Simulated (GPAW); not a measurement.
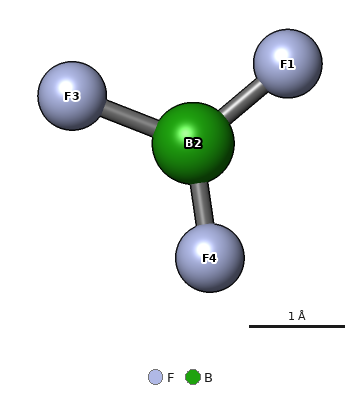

Figure 1. The starting structure (ball-and-stick view, seen on its broad side; atoms are numbered from 1 in the order of the input).

Geometry relaxation, with input and output: BF₃ (part 1 of 4)

BF₃, SMILES FB(F)F, computed with M06-L/plane waves, RKS, scalar-relativistic datasets (GPAW 26.7.0).

The atoms were displaced at random from an optimised geometry.

### Output
```
__  _  _
 | _ |_)|_||  |
 |__||  | ||/\| - 26.7.0

units:  Angstrom and eV
cores:  1
OpenMP: False

Versions:
  Python: 3.12.14
  ASE:    3.29.0
  Numpy:  2.5.5
  Scipy:  1.18.1
  Libxc:  7.0.0

        _gpaw.cpython-312-aarch64-linux-gnu.so

Input parameters:
  mode=PW(ecut=500.0),
  convergence={'eigenstates': 1e-06},
  eigensolver=Davidson(niter=2),
  maxiter=100,
  mixer=Pulay(name='pulay', nmaxold=5, beta=0.1, weight=1.0, sigma=0.015, g_ss=None),
  occupations=Occupations(name='fermi-dirac', width=0.02),
  symmetry=Symmetry(point_group=False, time_reversal=False),
  xc=XC(name='M06-L')

Diagonalizing LCAO Hamiltonian
Converting LCAO to pw mode
       .---------------------.
      /|                     |
     / |                     |
    /  |                     |
   /   |                     |
  /    |                     |
 *     |                     |
 |     |                     |
 |     |        F            |
 |     |       B             |
 |     |     F F             |
 |     |                     |
 |     .---------------------.
 |    /                     /
 |   /                     /
 |  /                     /
 | /                     /
 |/                     /
 *---------------------*

Atoms  # Å, Bohr magnetons
|   | symbol |        x |        y |        z |    initial magnetic moments |
|---|--------|----------|----------|----------|-----------------------------|
| 0 |      F | 4.814085 | 5.460107 | 5.913194 | ( 0.0000,  0.0000,  0.0000) |
| 1 |      B | 4.278189 | 5.278895 | 4.734383 | ( 0.0000,  0.0000,  0.0000) |
| 2 |      F | 4.000000 | 4.000000 | 4.334718 | ( 0.0000,  0.0000,  0.0000) |
| 3 |      F | 4.002009 | 6.213420 | 4.000000 | ( 0.0000,  0.0000,  0.0000) |

Unit cell  # Å
| periodic |        x |         y |        z |   lengths |    angles |
|----------|----------|-----------|----------|-----------|-----------|
|       no | 8.814085 |  0.000000 | 0.000000 |  8.814085 | 90.000000 |
|       no | 0.000000 | 10.213420 | 0.000000 | 10.213420 | 90.000000 |
|       no | 0.000000 |  0.000000 | 9.913194 |  9.913194 | 90.000000 |

Number of symmetries: 1
Symmetry operations  # r_c * U_cc + t_c -> r_c
|   | kind |            matrix            |
|---|------|------------------------------|
| 0 |  E   |  1, 0, 0,  0, 1, 0,  0, 0, 1 |

BZ-sampling:
  Number of BZ points: 1
  Number of IBZ points: 1

  Monkhorst-Pack size: [1, 1, 1]
  Monkhorst-Pack shift: [0, 0, 0]

K-points  # in reciprocal-cell coordinates
|   |                                coordinates |     weight |
|---|--------------------------------------------|------------|
| 0 | (  0.00000000,   0.00000000,   0.00000000) | 1.00000000 |

Plane wave coefficients: 11337
Cutoff: 500.0 eV

Spin-components: 1 (collinear spins)
Bands:           16
Projectors:      20
Spin-degeneracy: 2
Datatype:        float64

  Storage: CPU
  Wave functions: 2_902_272 bytes (2_902_272 per core)
  Projectors: 4_172_016 bytes (4_172_016 per core)

Parallelization:
  kpt:    1
  domain: 1
  band:   1

Density:
  Valence electrons: 24.0
  Components: 1
  Grid points: [48 54 54]
  Charge: 0.0  # |e|

Potential:
  Grid points: [48 54 54]

species:
  F:
    name:    Fluorine
    Z:       9.0
    valence: 7
    core:    2
    charge:  0.0  # [|e|]
    file:    F.PBE.gz
    compensation charges:
      type: gauss
      rc: 0.20  # [Å]
      lmax: 2
    cutoffs:
      filter: 1.14  # [Å]
      core: 0.74  # [Å]
    projectors
    | kind |    occ | energy [eV] | rcut [Å] |
    |------|--------|-------------|----------|
    |   2s |  2.000 |     -29.898 |    0.635 |
    |   2p |  5.000 |     -11.110 |    0.635 |
    |    s |        |      -2.687 |    0.635 |
    |    p |        |      16.102 |    0.635 |
    |    d |        |       0.000 |    0.635 |

    Using partial waves for F as LCAO basis

  B:
    name:    Boron
    Z:       5.0
    valence: 3
    core:    2
    charge:  0.0  # [|e|]
    file:    B.PBE.gz
    compensation charges:
      type: gauss
      rc: 0.20  # [Å]
      lmax: 2
    cutoffs:
      filter: 1.14  # [Å]
      core: 1.38  # [Å]
    projectors
    | kind |    occ | energy [eV] | rcut [Å] |
    |------|--------|-------------|----------|
    |   2s |  2.000 |      -9.443 |    0.635 |
    |   2p |  1.000 |      -3.606 |    0.635 |
    |    s |        |      17.768 |    0.635 |
    |    p |        |      23.605 |    0.635 |
    |    d |        |       0.000 |    0.635 |

    Using partial waves for B as LCAO basis

Reference energy: -8811.731923  # eV

eigensolver:
  Davidson
  Converge bands: occupied
  niter=2

density mixing:
  Pulay-Mixer
  Linear mixing parameters: 0.1
  Old densities: 5
  No metric

occupation numbers:
  Fermi-Dirac:
    width: 0.0200  # eV

poisson solver:
  ecut: 4000.0  # eV

xc functional:
  name: M06-L with 2 nearest neighbor stencil

Initialization done in: 5.478 s

convergence criteria:
- Maximum integral of absolute [eigenst]ate change: 1e-06 eV^2 / valence electron
- Maximum [total energy] change in last 3 cyles: 0.0005 eV / valence electron
- Maximum integral of absolute [dens]ity change: 0.0001 electrons / valence electron
maximum number of iterations: 100

SCF iterations
|iter     |     time |      energy | eigst |  dens |
|---------|----------|-------------|-------|-------|
|iter:   1| 00:00:07 |  361.551951 | +3.50 |       |
|iter:   2| 00:00:13 |  212.209543 | +2.01 | -0.09 |
|iter:   3| 00:00:20 | -123.815320 | +2.46 | -0.21 |
|iter:   4| 00:00:26 |  -65.582998 | +0.30 | -0.25 |
|iter:   5| 00:00:32 |  -46.435739 | -0.13 | -0.37 |
|iter:   6| 00:00:39 |  -36.176943 | -0.09 | -0.49 |
|iter:   7| 00:00:45 |  -32.921365 | -0.48 | -0.64 |
|iter:   8| 00:00:52 |  -29.660777 | +0.24 | -0.78 |
|iter:   9| 00:00:58 |  -29.652776 | -1.16 | -1.80 |
|iter:  10| 00:01:05 |  -29.664264c| -1.50 | -1.68 |
|iter:  11| 00:01:11 |  -29.681254 | -2.40 | -1.89 |
|iter:  12| 00:01:17 |  -29.632538 | -2.16 | -1.99 |
|iter:  13| 00:01:24 |  -29.632372 | -3.10 | -2.35 |
|iter:  14| 00:01:30 |  -29.634126c| -2.78 | -2.34 |
|iter:  15| 00:01:36 |  -29.633899c| -3.44 | -2.67 |
|iter:  16| 00:01:43 |  -29.633720c| -4.43 | -3.01 |
|iter:  17| 00:01:49 |  -29.633663c| -4.78 | -3.00 |
|iter:  18| 00:01:55 |  -29.633778c| -4.70 | -3.18 |
|iter:  19| 00:02:02 |  -29.633626c| -5.52 | -3.29 |
|iter:  20| 00:02:08 |  -29.633580c| -5.50 | -3.38 |
|iter:  21| 00:02:15 |  -29.633568c| -5.97 | -3.45 |
|iter:  22| 00:02:21 |  -29.633568c| -5.72 | -3.50 |
|iter:  23| 00:02:27 |  -29.633575c| -6.15c| -3.72 |
|iter:  24| 00:02:34 |  -29.633635c| -5.69 | -3.81 |
|iter:  25| 00:02:40 |  -29.633609c| -6.39c| -4.22c|

Converged in 25 steps
SCF loop duration: 154.695 s (6.188 s/step)
Energy contributions relative to reference atoms: (reference = -8811.731923)

Energy contributions:
  Kinetic:          36.770837
  Coulomb:         -34.474153
  Zero:              0.540742
  External:          0.000000
  Xc:              -32.471036
  Entropy:          -0.000000
  Spinorbit:         0.000000
  ----------------------------
  Free energy:     -29.633609
  Extrapolated:    -29.633609

dipole moment: (0.001804, 0.137448, -0.036357)  # |e|*Ang

Fermi level: -8.812
Eigenvalues  # (at kpt = [0.000, 0.000, 0.000])
| band index |      eig [eV] | occ [0-2] |
|------------|---------------|-----------|
|          0 |       -34.464 |     2.000 |
|        ... |               |           |
|          4 |       -14.144 |     2.000 |
|          5 |       -13.854 |     2.000 |
|          6 |       -13.180 |     2.000 |
|          7 |       -11.234 |     2.000 |
|          8 |       -11.136 |     2.000 |
|          9 |       -10.877 |     2.000 |
|         10 |       -10.436 |     2.000 |
|         11 |        -9.760 |     2.000 |
|         12 |        -0.489 |     0.000 |
|         13 |         0.805 |     0.000 |
|         14 |         0.998 |     0.000 |
|         15 |         1.052 |     0.000 |

Gap: 9.270 eV
Transition (v -> c):
  (s=0, k=0, n=11, [0.00, 0.00, 0.00]) -> (s=0, k=0, n=12, [0.00, 0.00, 0.00])
No difference between direct/indirect transitions
vacuum-level: 0.366  # V

Forces  # eV/Ang
|        x |        y |        z |
|----------|----------|----------|
|  0.20523 |  0.01421 |  0.17303 |  # F    0
|  0.52079 | -5.35503 |  2.22856 |  # B    1
|  0.34590 |  1.62578 |  0.62231 |  # F    2
| -1.17609 |  3.82413 | -3.00528 |  # F    3

Force computation time: 0.588  # s
       Step     Time          Energy          fmax
GPMin:    0 00:02:41      -29.633609        5.823579
       .---------------------.
      /|                     |
     / |                     |
    /  |                     |
   /   |                     |
  /    |                     |
 *     |                     |
 |     |                     |
 |     |        F            |
 |     |       B             |
 |     |     F F             |
 |     |                     |
 |     .---------------------.
 |    /                     /
 |   /                     /
 |  /                     /
 | /                     /
 |/                     /
 *---------------------*

Atoms  # Å, Bohr magnetons
|   | symbol |        x |        y |        z |    initial magnetic moments |
|---|--------|----------|----------|----------|-----------------------------|
| 0 |      F | 4.824496 | 5.460828 | 5.921971 | ( 0.0000,  0.0000,  0.0000) |
| 1 |      B | 4.304608 | 5.007243 | 4.847434 | ( 0.0000,  0.0000,  0.0000) |
| 2 |      F | 4.017547 | 4.082473 | 4.366287 | ( 0.0000,  0.0000,  0.0000) |
| 3 |      F | 3.942348 | 6.407412 | 3.847547 | ( 0.0000,  0.0000,  0.0000) |

Unit cell  # Å
| periodic |        x |         y |        z |   lengths |    angles |
|----------|----------|-----------|----------|-----------|-----------|
|       no | 8.814085 |  0.000000 | 0.000000 |  8.814085 | 90.000000 |
|       no | 0.000000 | 10.213420 | 0.000000 | 10.213420 | 90.000000 |
|       no | 0.000000 |  0.000000 | 9.913194 |  9.913194 | 90.000000 |

Initialization done in: 4.790 s

convergence criteria:
- Maximum integral of absolute [eigenst]ate change: 1e-06 eV^2 / valence electron
- Maximum [total energy] change in last 3 cyles: 0.0005 eV / valence electron
- Maximum integral of absolute [dens]ity change: 0.0001 electrons / valence electron
maximum number of iterations: 100

SCF iterations
|iter     |     time |      energy | eigst |  dens |
|---------|----------|-------------|-------|-------|
|iter:   1| 00:02:47 |  -24.838678 | +0.61 |       |
|iter:   2| 00:02:53 |  -29.863131 | -0.55 | -1.09 |
|iter:   3| 00:03:00 |  -26.947140 | -0.38 | -1.14 |
|iter:   4| 00:03:06 |  -26.586341 | -1.01 | -1.34 |
|iter:   5| 00:03:12 |  -26.722787 | -1.11 | -1.38 |
|iter:   6| 00:03:19 |  -26.297400 | -1.12 | -1.61 |
|iter:   7| 00:03:25 |  -26.297834 | -1.75 | -2.06 |
|iter:   8| 00:03:31 |  -26.316115 | -2.22 | -1.96 |
|iter:   9| 00:03:38 |  -26.314977 | -2.87 | -2.24 |
|iter:  10| 00:03:44 |  -26.317319c| -3.48 | -2.52 |
|iter:  11| 00:03:50 |  -26.323561c| -3.32 | -2.57 |
|iter:  12| 00:03:57 |  -26.325556c| -3.12 | -2.85 |
|iter:  13| 00:04:03 |  -26.325027c| -4.32 | -2.84 |
|iter:  14| 00:04:09 |  -26.325622c| -3.56 | -2.96 |
|iter:  15| 00:04:16 |  -26.326288c| -4.16 | -2.70 |
|iter:  16| 00:04:22 |  -26.326578c| -3.64 | -2.93 |
|iter:  17| 00:04:28 |  -26.326700c| -4.48 | -3.49 |
|iter:  18| 00:04:35 |  -26.326535c| -4.65 | -3.46 |
|iter:  19| 00:04:41 |  -26.326896c| -4.80 | -3.26 |
|iter:  20| 00:04:47 |  -26.326895c| -5.36 | -3.61 |
|iter:  21| 00:04:54 |  -26.326792c| -5.31 | -3.69 |
|iter:  22| 00:05:00 |  -26.326925c| -5.48 | -3.57 |
|iter:  23| 00:05:06 |  -26.326938c| -5.70 | -3.72 |
|iter:  24| 00:05:13 |  -26.327058c| -4.97 | -3.76 |
|iter:  25| 00:05:19 |  -26.326916c| -5.10 | -3.63 |
|iter:  26| 00:05:25 |  -26.326968c| -6.31c| -4.11c|

Converged in 26 steps
SCF loop duration: 159.964 s (6.152 s/step)
Energy contributions relative to reference atoms: (reference = -8811.731923)

Energy contributions:
  Kinetic:          44.796065
  Coulomb:         -39.341049
  Zero:              0.546812
  External:          0.000000
  Xc:              -32.328795
  Entropy:          -0.000000
  Spinorbit:         0.000000
  ----------------------------
  Free energy:     -26.326968
  Extrapolated:    -26.326968

dipole moment: (0.096586, -0.703867, 0.311777)  # |e|*Ang

Fermi level: -6.822
Eigenvalues  # (at kpt = [0.000, 0.000, 0.000])
| band index |      eig [eV] | occ [0-2] |
|------------|---------------|-----------|
|          0 |       -37.385 |     2.000 |
|        ... |               |           |
|          4 |       -15.605 |     2.000 |
|          5 |       -15.399 |     2.000 |
|          6 |       -14.547 |     2.000 |
|          7 |       -12.172 |     2.000 |
|          8 |       -11.967 |     2.000 |
|          9 |        -8.941 |     2.000 |
|         10 |        -7.766 |     2.000 |
|         11 |        -7.557 |     2.000 |
|         12 |        -0.729 |     0.000 |
|         13 |         0.500 |     0.000 |
|         14 |         0.756 |     0.000 |
|         15 |         0.963 |     0.000 |

Gap: 6.827 eV
Transition (v -> c):
  (s=0, k=0, n=11, [0.00, 0.00, 0.00]) -> (s=0, k=0, n=12, [0.00, 0.00, 0.00])
No difference between direct/indirect transitions
vacuum-level: 0.388  # V

Forces  # eV/Ang
|        x |         y |        z |
|----------|-----------|----------|
|  0.43682 |  -0.53052 |  0.82795 |  # F    0
|  3.75079 |  21.58752 |  4.91867 |  # B    1
| -5.00920 | -17.34875 | -8.20377 |  # F    2
|  0.88614 |  -3.67294 |  2.43346 |  # F    3

Force computation time: 0.545  # s
       .---------------------.
      /|                     |
     / |                     |
    /  |                     |
   /   |                     |
  /    |                     |
 *     |                     |
 |     |                     |
 |     |        F            |
 |     |       B             |
 |     |       F             |
 |     |     F               |
 |     .---------------------.
 |    /                     /
 |   /                     /
 |  /                     /
 | /                     /
 |/                     /
 *---------------------*

Atoms  # Å, Bohr magnetons
|   | symbol |        x |        y |        z |    initial magnetic moments |
|---|--------|----------|----------|----------|-----------------------------|
| 0 |      F | 4.837835 | 5.452765 | 5.940584 | ( 0.0000,  0.0000,  0.0000) |
| 1 |      B | 4.380804 | 5.187837 | 4.995088 | ( 0.0000,  0.0000,  0.0000) |
| 2 |      F | 3.947950 | 3.854642 | 4.254028 | ( 0.0000,  0.0000,  0.0000) |
| 3 |      F | 3.920228 | 6.466648 | 3.793735 | ( 0.0000,  0.0000,  0.0000) |

Unit cell  # Å
| periodic |        x |         y |        z |   lengths |    angles |
|----------|----------|-----------|----------|-----------|-----------|
|       no | 8.814085 |  0.000000 | 0.000000 |  8.814085 | 90.000000 |
|       no | 0.000000 | 10.213420 | 0.000000 | 10.213420 | 90.000000 |
|       no | 0.000000 |  0.000000 | 9.913194 |  9.913194 | 90.000000 |

Initialization done in: 4.766 s

convergence criteria:
- Maximum integral of absolute [eigenst]ate change: 1e-06 eV^2 / valence electron
- Maximum [total energy] change in last 3 cyles: 0.0005 eV / valence electron
- Maximum integral of absolute [dens]ity change: 0.0001 electrons / valence electron
maximum number of iterations: 100

SCF iterations
|iter     |     time |      energy | eigst |  dens |
|---------|----------|-------------|-------|-------|
|iter:   1| 00:05:32 |  -24.880254 | +0.54 |       |
|iter:   2| 00:05:38 |  -29.166823 | -0.68 | -1.04 |
|iter:   3| 00:05:45 |  -25.962612 | -0.66 | -1.09 |
|iter:   4| 00:05:51 |  -25.505299 | -1.39 | -1.29 |
|iter:   5| 00:05:58 |  -25.070025 | -1.25 | -1.34 |
|iter:   6| 00:06:04 |  -24.904163 | -1.56 | -1.60 |
|iter:   7| 00:06:10 |  -24.908591 | -1.96 | -1.74 |
|iter:   8| 00:06:17 |  -24.910781c| -2.55 | -1.95 |
|iter:   9| 00:06:23 |  -24.922460 | -2.62 | -2.27 |
|iter:  10| 00:06:30 |  -24.923577 | -3.34 | -2.38 |
|iter:  11| 00:06:36 |  -24.925038c| -4.15 | -2.71 |
|iter:  12| 00:06:42 |  -24.928145c| -3.73 | -2.76 |
|iter:  13| 00:06:49 |  -24.929112c| -4.20 | -3.03 |
|iter:  14| 00:06:55 |  -24.929461c| -4.68 | -3.18 |
|iter:  15| 00:07:02 |  -24.930204c| -4.34 | -3.27 |
|iter:  16| 00:07:09 |  -24.930249c| -5.01 | -3.49 |
|iter:  17| 00:07:15 |  -24.930443c| -5.10 | -3.57 |
|iter:  18| 00:07:22 |  -24.930388c| -5.82 | -3.77 |
|iter:  19| 00:07:28 |  -24.930479c| -5.80 | -3.78 |
|iter:  20| 00:07:35 |  -24.930517c| -6.05c| -4.00 |
|iter:  21| 00:07:41 |  -24.930559c| -6.02c| -4.15c|

Converged in 21 steps
SCF loop duration: 130.655 s (6.222 s/step)
Energy contributions relative to reference atoms: (reference = -8811.731923)

Energy contributions:
  Kinetic:          28.704284
  Coulomb:         -26.431720
  Zero:              0.587632
  External:          0.000000
  Xc:              -27.790755
  Entropy:          -0.000000
  Spinorbit:         0.000000
  ----------------------------
  Free energy:     -24.930559
  Extrapolated:    -24.930559

dipole moment: (0.314010, -0.151357, 0.706097)  # |e|*Ang

Fermi level: -6.822
Eigenvalues  # (at kpt = [0.000, 0.000, 0.000])
| band index |      eig [eV] | occ [0-2] |
|------------|---------------|-----------|
|          0 |       -38.234 |     2.000 |
|        ... |               |           |
|          4 |       -16.031 |     2.000 |
|          5 |       -15.939 |     2.000 |
|          6 |       -12.767 |     2.000 |
|          7 |       -10.194 |     2.000 |
|          8 |       -10.109 |     2.000 |
|          9 |        -9.372 |     2.000 |
|         10 |        -8.284 |     2.000 |
|         11 |        -8.077 |     2.000 |
|         12 |        -1.561 |     0.000 |
|         13 |        -0.685 |     0.000 |
|         14 |        -0.009 |     0.000 |
|         15 |         0.920 |     0.000 |
```

Cost: the GPAW run behind this (4 atoms in its input) took 21 min on one thread of Arm Neoverse N1. The host was shared, so the time is rough.
